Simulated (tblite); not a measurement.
**Molecular dynamics, with input and output: C2H6ClFGeS (part 1 of 2)**

- system: C2H6ClFGeS, SMILES C[S][Ge]([CH3])([F])[Cl]
- method: GFN1-xTB, R-SCC (tblite 0.8.0)

The geometry was optimised with GFN1-xTB.

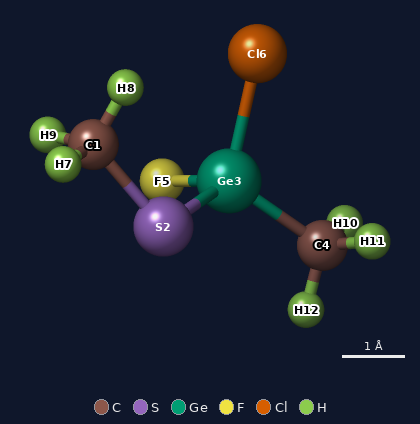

*The structure as given in the input (ball-and-stick view, seen at a tilt; atoms are numbered from 1 in the order of the input). Sticks mark near contacts.*

Bond lengths as drawn: Cl–Ge 2.14 Å, C–Ge 1.94 Å, C–H 1.09 Å, C–S 1.82 Å, F–Ge 1.75 Å and Ge–S 2.17 Å.

Summary:

```json
{"quantity": "outcome", "value": "finished"}
{"quantity": "mean temperature over the second half", "value": "79 K"}
{"quantity": "trajectory", "value": "31 frames kept, 600 fs"}
{"quantity": "potential energy (last step)", "value": "−22.326459 hartree"}
{"quantity": "largest force (last step)", "value": "2.358 eV/Å"}
{"quantity": "dipole moment (last step)", "value": "2.87 D"}
{"quantity": "hardware", "value": "1 thread of Intel Xeon (Sapphire Rapids), 64 GiB of memory available, shared host"}
{"quantity": "wall time", "value": "6.3 s"}
{"quantity": "peak memory", "value": "0.094 GiB"}
```

Input file (xtb_job.py):
```python
import json
import numpy as np
from ase.io import read
from tblite.ase import TBLite
from ase.units import Debye
from ase import units
from ase.md.velocitydistribution import MaxwellBoltzmannDistribution, Stationary, ZeroRotation
from ase.md.verlet import VelocityVerlet

atoms = read("input.xyz")
start = atoms.get_positions()

atoms.calc = TBLite(method="GFN1-xTB", verbosity=0)
MaxwellBoltzmannDistribution(atoms, temperature_K=150, rng=np.random.default_rng(143))
Stationary(atoms)
ZeroRotation(atoms)
dyn = VelocityVerlet(atoms, timestep=1.0 * units.fs, trajectory="md.traj", logfile="-", loginterval=20)
dyn.run(600)
print(f"Energy: {atoms.get_potential_energy():.6f} eV")
print(f"Dipole: {np.linalg.norm(atoms.get_dipole_moment()) / Debye:.4f} D")
print("Charges:", np.round(atoms.get_charges(), 4))
print("Final positions (angstrom):")
for a in atoms:
    print(f"{a.symbol:<2} {a.x:12.6f} {a.y:12.6f} {a.z:12.6f}")
json.dump(dict(energy=atoms.get_potential_energy(), forces=atoms.get_forces().tolist(), dipole=atoms.get_dipole_moment().tolist(), charges=atoms.get_charges().tolist(),
               symbols=atoms.get_chemical_symbols(), start=start.tolist(), final=atoms.positions.tolist()), open("results.json", "w"))
```

File input.xyz:
```
12

C     -0.832329     2.126749     1.069262
S     -1.038563     0.319715     1.075347
Ge     0.286355    -0.382816    -0.488181
C      0.549380    -2.301575    -0.565075
F     -0.411123     0.057516    -2.026487
Cl     2.131161     0.699917    -0.535224
H     -1.431219     2.491405     1.898200
H      0.204220     2.414349     1.223482
H     -1.194914     2.567550     0.145101
H      1.090266    -2.561330    -1.475044
H      1.126895    -2.657515     0.287564
H     -0.403129    -2.828963    -0.574844
```

Run as:
```bash
python xtb_job.py
```

What the program printed:
```
Time[ps]      Etot[eV]     Epot[eV]     Ekin[eV]    T[K]
0.0000        -607.4259    -607.6708       0.2449   157.9
0.0200        -607.4213    -607.5438       0.1224    78.9
0.0400        -607.4175    -607.4976       0.0801    51.7
0.0600        -607.4221    -607.5144       0.0922    59.5
0.0800        -607.4242    -607.5752       0.1510    97.3
0.1000        -607.4214    -607.5130       0.0916    59.0
0.1200        -607.4189    -607.4937       0.0748    48.2
0.1400        -607.4207    -607.5486       0.1279    82.5
0.1600        -607.4242    -607.5887       0.1645   106.0
0.1800        -607.4224    -607.5584       0.1360    87.7
0.2000        -607.4193    -607.5215       0.1022    65.9
0.2200        -607.4205    -607.5747       0.1542    99.4
0.2400        -607.4229    -607.5756       0.1528    98.5
0.2600        -607.4233    -607.5633       0.1400    90.3
0.2800        -607.4203    -607.4852       0.0649    41.8
0.3000        -607.4198    -607.5196       0.0998    64.3
0.3200        -607.4223    -607.5479       0.1256    81.0
0.3400        -607.4236    -607.5633       0.1397    90.1
0.3600        -607.4203    -607.5248       0.1045    67.4
0.3800        -607.4197    -607.5457       0.1261    81.3
0.4000        -607.4236    -607.5814       0.1578   101.7
0.4200        -607.4226    -607.5522       0.1296    83.6
0.4400        -607.4200    -607.5405       0.1205    77.7
0.4600        -607.4220    -607.5479       0.1259    81.2
0.4800        -607.4223    -607.5505       0.1283    82.7
0.5000        -607.4214    -607.5009       0.0795    51.2
0.5200        -607.4208    -607.5198       0.0990    63.8
0.5400        -607.4214    -607.5565       0.1351    87.1
0.5600        -607.4235    -607.5709       0.1474    95.0
0.5800        -607.4212    -607.5426       0.1214    78.3
0.6000        -607.4197    -607.5339       0.1142    73.6
Energy: -607.533886 eV
Dipole: 2.8697 D
Charges: [-0.0057 -0.1184  0.5065 -0.141  -0.3765 -0.128   0.0327  0.0321  0.0486
  0.0561  0.0418  0.0517]
Final positions (angstrom):
C     -0.819334     2.112080     0.919619
S     -1.015993     0.318006     1.065917
Ge     0.306373    -0.400143    -0.449482
C      0.515013    -2.341269    -0.647319
F     -0.458329     0.123821    -1.978638
Cl     2.108105     0.727780    -0.531588
H     -1.363239     2.481946     1.818814
H      0.252717     2.446014     0.965858
H     -1.276624     2.472861     0.053162
H      1.072033    -2.624855    -1.542975
H      0.997189    -2.827483     0.199279
H     -0.494940    -2.801997    -0.744800
```

Trajectory as extended XYZ (Å, eV, eV/Å), 31 frames, from step=0 to step=600:
```
12
Properties=species:S:1:pos:R:3:forces:R:3 step=0 time_fs=0.0 energy=-607.67082 temperature=157.9
C    -0.8323    2.1267    1.0693    0.0007  -0.0004  -0.0006
S    -1.0386    0.3197    1.0754    0.0032   0.0022   0.0000
Ge    0.2864   -0.3828   -0.4882    0.0005   0.0006   0.0004
C     0.5494   -2.3016   -0.5651   -0.0009  -0.0001   0.0012
F    -0.4111    0.0575   -2.0265    0.0006   0.0006  -0.0009
Cl    2.1312    0.6999   -0.5352   -0.0005   0.0004   0.0016
H    -1.4312    2.4914    1.8982   -0.0029  -0.0001   0.0001
H     0.2042    2.4144    1.2235   -0.0038  -0.0001  -0.0006
H    -1.1949    2.5676    0.1451    0.0037  -0.0013   0.0008
H     1.0903   -2.5613   -1.4750   -0.0029  -0.0021  -0.0019
H     1.1269   -2.6575    0.2876    0.0022   0.0004  -0.0019
H    -0.4031   -2.8290   -0.5748    0.0000  -0.0001   0.0017
12
Properties=species:S:1:pos:R:3:forces:R:3 step=20 time_fs=20.0 energy=-607.54377 temperature=78.9
C    -0.8580    2.1429    1.1162   -1.8795  -0.5635  -0.3152
S    -1.0221    0.3053    1.0941   -0.0776   0.4957   0.0099
Ge    0.2769   -0.3569   -0.4976    0.2024  -0.6620  -0.4706
C     0.5477   -2.3151   -0.5345   -0.7073  -0.2686  -0.4104
F    -0.4376    0.0108   -2.1051    0.2520  -0.0157   0.5654
Cl    2.1641    0.6893   -0.5236   -0.3273  -0.1080  -0.0618
H    -1.5529    2.4992    1.9039    0.4547  -0.2577  -0.5519
H     0.1251    2.4118    1.3483    1.3522   0.4705   0.3337
H    -1.1530    2.5621    0.1422    0.1026  -0.0988   0.4693
H     1.1257   -2.6414   -1.4041    0.0319   0.2927   0.0008
H     1.0702   -2.6848    0.3360    0.1835   0.0947   0.3403
H    -0.3966   -2.9041   -0.5938    0.4123   0.6205   0.0906
12
Properties=species:S:1:pos:R:3:forces:R:3 step=40 time_fs=40.0 energy=-607.49760 temperature=51.7
C    -0.8800    2.1058    1.1532   -2.8481   0.3628  -0.3118
S    -1.0100    0.3192    1.1064    0.1648  -0.6165  -0.3852
Ge    0.2761   -0.3554   -0.5247   -0.0929   0.8742   0.3492
C     0.5328   -2.2230   -0.5032   -0.8454  -1.2461  -0.5855
F    -0.4220   -0.0348   -2.0893    0.0390   0.1684   0.0681
Cl    2.1671    0.6702   -0.5186   -0.1696   0.0297  -0.1121
H    -1.6718    2.3865    1.9051    0.8335  -0.0737  -0.7971
H     0.0412    2.4417    1.4847    1.7482   0.5963   0.5639
H    -1.1405    2.5716    0.1801    0.1832  -0.2483   0.6378
H     1.1358   -2.5300   -1.3617    0.0309  -0.0148   0.1121
H     1.0115   -2.5500    0.4035    0.2027  -0.2103   0.3133
H    -0.4465   -2.7591   -0.5991    0.7536   0.3782   0.1473
12
Properties=species:S:1:pos:R:3:forces:R:3 step=60 time_fs=60.0 energy=-607.51437 temperature=59.5
C    -0.9186    2.1542    1.1996   -1.3313  -0.2180  -0.3548
S    -0.9941    0.2958    1.0897   -0.3683   0.9467   0.2461
Ge    0.2765   -0.3319   -0.5356    0.2485  -1.1111   0.5847
C     0.5298   -2.2965   -0.4794   -0.5670   0.8361  -0.1727
F    -0.4011   -0.0461   -2.0644   -0.2183   0.3037  -0.5075
Cl    2.1538    0.6551   -0.5255    0.2027   0.2251  -0.1215
H    -1.7088    2.5159    1.9121    0.7094  -0.6195  -0.7391
H     0.0317    2.4536    1.5622    0.8070   0.2551   0.3445
H    -1.0841    2.6236    0.2120   -0.0084  -0.2930   0.5472
H     1.1732   -2.5724   -1.3115    0.0230  -0.1574   0.0237
H     0.9934   -2.5584    0.4632    0.0875  -0.2443   0.0936
H    -0.4423   -2.8033   -0.5778    0.4152   0.0766   0.0557
12
Properties=species:S:1:pos:R:3:forces:R:3 step=80 time_fs=80.0 energy=-607.57520 temperature=97.3
C    -0.9229    2.0908    1.2103   -0.3468   1.4234   0.6163
S    -1.0040    0.3323    1.0822   -0.0179  -1.1460  -0.1845
Ge    0.2857   -0.3492   -0.5193   -0.0672  -0.3524  -0.0375
C     0.5205   -2.2884   -0.4581    0.3785   0.5186   0.2621
F    -0.4102   -0.0055   -2.1096    0.1308   0.0134   0.3107
Cl    2.1565    0.6608   -0.5453    0.1122   0.1374  -0.0929
H    -1.7571    2.3132    1.9029    0.4635   0.1009  -0.3488
H     0.0019    2.4836    1.6584   -0.2452  -0.2802  -0.2020
H    -1.1122    2.6174    0.2750    0.0440  -0.0951   0.0438
H     1.1724   -2.5961   -1.2703    0.0337  -0.0925  -0.0964
H     0.9777   -2.6012    0.4887   -0.0952   0.0769  -0.1993
H    -0.4302   -2.7770   -0.5576   -0.3905  -0.3044  -0.0714
12
Properties=species:S:1:pos:R:3:forces:R:3 step=100 time_fs=100.0 energy=-607.51296 temperature=59.0
C    -0.9407    2.1706    1.2313    1.7286  -0.9649   0.3426
S    -1.0300    0.3033    1.0689   -0.1652   0.9718   0.1731
Ge    0.2924   -0.3780   -0.5049   -0.0694   1.1542  -0.3650
C     0.4999   -2.2568   -0.4571    1.2073  -0.7341   0.5634
F    -0.3989    0.0406   -2.1050    0.1788  -0.1377   0.4921
Cl    2.1688    0.6793   -0.5744   -0.2249  -0.1139   0.0117
H    -1.7091    2.4766    1.9153   -0.2703  -0.0717   0.2296
H     0.0726    2.4539    1.6405   -1.1374  -0.2570  -0.3727
H    -1.0669    2.6451    0.2814   -0.1446   0.2192  -0.4716
H     1.1603   -2.6186   -1.2426   -0.0018   0.0786  -0.1945
H     0.9708   -2.5863    0.4874   -0.1760   0.2485  -0.2601
H    -0.4163   -2.7854   -0.5305   -0.9251  -0.3931  -0.1486
12
Properties=species:S:1:pos:R:3:forces:R:3 step=120 time_fs=120.0 energy=-607.49367 temperature=48.2
C    -0.9163    2.0940    1.2002    2.2757   0.4104   0.5269
S    -1.0645    0.3348    1.0626    0.1825  -1.2910  -0.3274
Ge    0.2958   -0.3678   -0.5029    0.2076  -0.6790   0.6293
C     0.5060   -2.3514   -0.4601    0.6533   0.5488   0.2170
F    -0.3600    0.0651   -2.0213   -0.2146   0.0019  -0.3668
Cl    2.1623    0.6893   -0.6024   -0.0954  -0.0767   0.0958
H    -1.6717    2.3332    1.8887   -0.8834   0.5539   0.9138
H     0.0930    2.4152    1.6161   -1.2228  -0.3518  -0.5018
H    -1.0898    2.5893    0.2816   -0.1239   0.5322  -0.8602
H     1.1282   -2.7041   -1.2888   -0.0940   0.1844   0.0205
H     0.9837   -2.7189    0.4649   -0.1763   0.3302  -0.2788
H    -0.4480   -2.8371   -0.5353   -0.5087  -0.1632  -0.0682
12
Properties=species:S:1:pos:R:3:forces:R:3 step=140 time_fs=140.0 energy=-607.54859 temperature=82.5
C    -0.8793    2.1450    1.1712    1.9668  -1.3081  -0.2030
S    -1.0868    0.2917    1.0362    0.1157   0.9806   0.2041
Ge    0.3072   -0.3802   -0.4767   -0.0659   0.3539   0.1137
C     0.4930   -2.2933   -0.4857   -0.0367  -0.0433  -0.1937
F    -0.3573    0.0873   -1.9952   -0.2180  -0.0260  -0.3371
Cl    2.1464    0.6916   -0.6199    0.1038   0.0139   0.1771
H    -1.5794    2.4583    1.8807   -0.9867   0.3745   1.0446
H     0.1541    2.4056    1.5179   -0.9250  -0.2682  -0.2893
H    -1.0637    2.6252    0.2391   -0.1230   0.2672  -0.6692
H     1.0822   -2.5760   -1.3647   -0.1092  -0.1301   0.2163
H     1.0065   -2.6028    0.4242   -0.0374  -0.2078  -0.1088
H    -0.4954   -2.7641   -0.5414    0.3155  -0.0066   0.0453
12
Properties=species:S:1:pos:R:3:forces:R:3 step=160 time_fs=160.0 energy=-607.58874 temperature=106.0
C    -0.8427    2.0710    1.1193    0.6605   0.6003  -0.4250
S    -1.0985    0.3083    1.0266   -0.1515  -0.6170   0.1841
Ge    0.3159   -0.3770   -0.4449   -0.2703   0.1531  -0.7148
C     0.5069   -2.2983   -0.5236   -0.9968   0.0145  -0.4879
F    -0.3930    0.1009   -2.0266    0.1128  -0.2102   0.3357
Cl    2.1400    0.6950   -0.6191    0.1601   0.0880   0.1703
H    -1.5083    2.4454    1.8639   -0.4442   0.1724   0.5184
H     0.1811    2.3148    1.4081   -0.1001   0.0090  -0.0248
H    -1.0660    2.5703    0.1797    0.0150  -0.0162  -0.0367
H     1.0138   -2.5792   -1.4490    0.0330  -0.0628   0.1723
H     1.0421   -2.6564    0.3375    0.2127  -0.2984   0.2266
H    -0.5151   -2.7453   -0.5456    0.7688   0.1671   0.0818
12
Properties=species:S:1:pos:R:3:forces:R:3 step=180 time_fs=180.0 energy=-607.55841 temperature=87.7
C    -0.7888    2.1071    1.0719   -1.6854  -0.0061  -0.3671
S    -1.1164    0.2932    1.0382    0.3916   0.6760   0.0052
Ge    0.3115   -0.3660   -0.4458   -0.2067  -0.9267  -0.5004
C     0.5179   -2.3413   -0.5665   -0.8946   0.2442  -0.3432
F    -0.4113    0.0771   -2.0032    0.1048  -0.0871   0.1877
Cl    2.1476    0.7055   -0.5998   -0.0504  -0.0198   0.1534
H    -1.4511    2.4937    1.8599    0.2335  -0.1288  -0.2849
H     0.2108    2.3528    1.3183    0.9380   0.0738   0.1626
H    -1.0749    2.5995    0.1175    0.2390  -0.4150   0.6016
H     0.9774   -2.6081   -1.5155    0.1190   0.1064  -0.1049
H     1.1261   -2.7509    0.2184    0.3139  -0.0686   0.4158
H    -0.4531   -2.8869   -0.5440    0.4974   0.5517   0.0742
12
Properties=species:S:1:pos:R:3:forces:R:3 step=200 time_fs=200.0 energy=-607.52152 temperature=65.9
C    -0.7808    2.1081    1.0488   -2.0967   0.5114  -0.4513
S    -1.1031    0.3168    1.0527    0.1929  -0.0479  -0.0508
Ge    0.2981   -0.3894   -0.4683    0.0088   0.9840   0.5226
C     0.5389   -2.2519   -0.6068   -0.2135  -1.1712   0.1430
F    -0.4155    0.0394   -1.9558   -0.2046   0.1890  -0.5559
Cl    2.1510    0.7148   -0.5644   -0.2247  -0.1008   0.0943
H    -1.3960    2.5842    1.8606    0.5419  -0.5898  -0.8531
H     0.2343    2.2752    1.2360    1.4067   0.4251   0.2593
H    -1.0655    2.5523    0.0578    0.2438  -0.3032   0.9960
H     0.9325   -2.5347   -1.5745    0.1090   0.0473  -0.2886
H     1.2047   -2.6656    0.1406    0.1988  -0.0150   0.2073
H    -0.4157   -2.7734   -0.4902    0.0376   0.0712  -0.0228
12
Properties=species:S:1:pos:R:3:forces:R:3 step=220 time_fs=220.0 energy=-607.57471 temperature=99.4
C    -0.7649    2.1268    1.0221   -2.2273   0.3856   0.3027
S    -1.0586    0.3363    1.0577    0.1355  -0.0826   0.0066
Ge    0.2853   -0.3855   -0.4717    0.1972  -0.5483  -0.0705
C     0.5764   -2.3286   -0.6327    0.6838   0.8074   0.2717
F    -0.4493    0.0316   -1.9958    0.0519   0.0652  -0.0798
Cl    2.1326    0.7144   -0.5194   -0.1526  -0.0729  -0.0230
H    -1.4304    2.4928    1.8629    0.8276  -0.1864  -1.0430
H     0.2390    2.3902    1.2220    0.9312   0.2201   0.1473
H    -1.1101    2.5713    0.0630    0.2920  -0.2435   0.7269
H     0.9306   -2.5019   -1.6445   -0.0461  -0.1437  -0.1225
H     1.3510   -2.6867    0.0595   -0.2318   0.1179  -0.1443
H    -0.3276   -2.8739   -0.4557   -0.4612  -0.3188   0.0277
12
Properties=species:S:1:pos:R:3:forces:R:3 step=240 time_fs=240.0 energy=-607.57563 temperature=98.5
C    -0.7799    2.1791    1.0211   -0.4640  -0.1992   0.5278
S    -1.0113    0.3457    1.0702   -0.2863   0.5521   0.2640
Ge    0.2809   -0.3982   -0.4791   -0.0665  -0.3733  -0.6341
C     0.6102   -2.3338   -0.6504    1.0550   1.0305   0.2654
F    -0.4746    0.0375   -2.0537    0.2718  -0.0659   0.4284
Cl    2.0997    0.7067   -0.4766    0.1646   0.0877  -0.1269
H    -1.4035    2.6150    1.8408    0.5247  -0.5004  -0.7520
H     0.2613    2.4247    1.1883    0.0738   0.0836   0.0791
H    -1.0882    2.5860    0.0622   -0.0798  -0.0026   0.0713
H     0.9077   -2.5390   -1.6816   -0.1357  -0.0815   0.1564
H     1.4508   -2.6050    0.0207   -0.4822   0.0308  -0.3721
H    -0.2618   -2.8764   -0.3756   -0.5754  -0.5616   0.0927
12
Properties=species:S:1:pos:R:3:forces:R:3 step=260 time_fs=260.0 energy=-607.56334 temperature=90.3
C    -0.7847    2.1498    1.0070    0.9162   0.6852   1.0030
S    -0.9857    0.3819    1.1015   -0.0057  -1.0461  -0.2549
Ge    0.2706   -0.4188   -0.5113   -0.3985   1.1687   0.5062
C     0.6260   -2.2700   -0.6337    0.7224  -0.8855  -0.2450
F    -0.4511    0.0324   -2.0385    0.0697   0.0068   0.0444
Cl    2.0812    0.7060   -0.4472    0.2397   0.0940  -0.1972
H    -1.4102    2.5437    1.8076    0.0612   0.0141  -0.0558
H     0.2572    2.4921    1.1838   -0.5857  -0.3140  -0.0674
H    -1.1106    2.5565    0.0858   -0.3521   0.3376  -0.9078
H     0.8372   -2.5092   -1.6872   -0.0597   0.0104   0.2854
H     1.5143   -2.5619   -0.0449   -0.3982   0.1382  -0.2110
H    -0.2095   -2.8759   -0.3180   -0.2092  -0.2094   0.1001
12
Properties=species:S:1:pos:R:3:forces:R:3 step=280 time_fs=280.0 energy=-607.48516 temperature=41.8
C    -0.7830    2.2089    0.9919    1.9282  -1.2868   0.6848
S    -0.9677    0.3463    1.1109   -0.1082   0.9144  -0.0888
Ge    0.2465   -0.4014   -0.5219    0.6072  -0.7911   0.6044
C     0.6422   -2.3470   -0.6306   -0.3530  -0.0311  -0.0183
F    -0.4170    0.0328   -2.0208   -0.2278   0.1938  -0.4764
Cl    2.0865    0.7143   -0.4385    0.0216  -0.0674  -0.1987
H    -1.3797    2.6106    1.7683   -0.5286   0.2448   0.7522
H     0.2836    2.5307    1.1445   -1.0088  -0.4267  -0.0931
H    -1.1095    2.5783    0.0683   -0.4818   0.3682  -1.3034
H     0.8013   -2.6762   -1.6642    0.0072   0.3247   0.0698
H     1.5476   -2.5914   -0.0774    0.0647   0.1275   0.0538
H    -0.1452   -3.0122   -0.2446    0.0791   0.4298   0.0137
```
